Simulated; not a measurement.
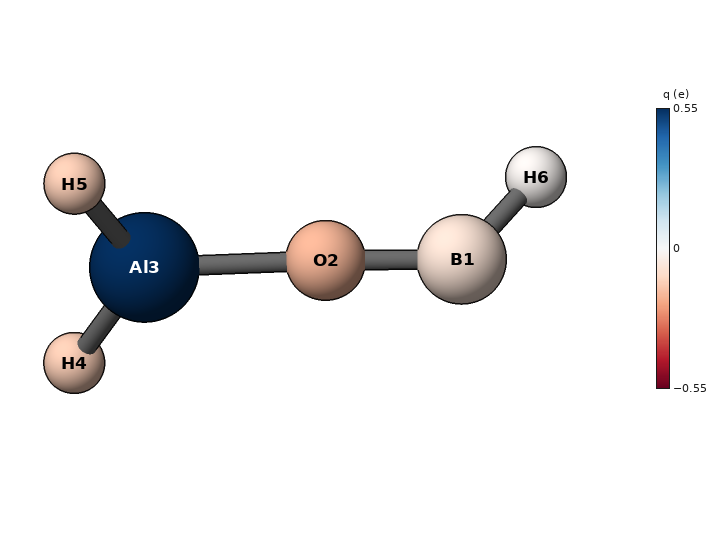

Atoms are coloured by their Mulliken charges. The species is neutral and a spin doublet. Computed geometry: PBE-D4/def2-SVP optimisation. No frequency run is at hand to confirm it as a minimum. Properties computed with UKS PBE-D4/def2-SVP.

List the Mulliken charges.

| atom | value (e) |
| --- | --- |
| B1 | −0.07 |
| O2 | −0.18 |
| Al3 | 0.55 |
| H4 | −0.14 |
| H5 | −0.14 |
| H6 | −0.02 |

Mulliken values depend strongly on the basis set and can even reverse the polarity of a bond.

The run behind this (6 atoms in its input) took 11 s of wall time on 2 threads of Arm Neoverse V1. The host was shared with other jobs. The program was a development build.
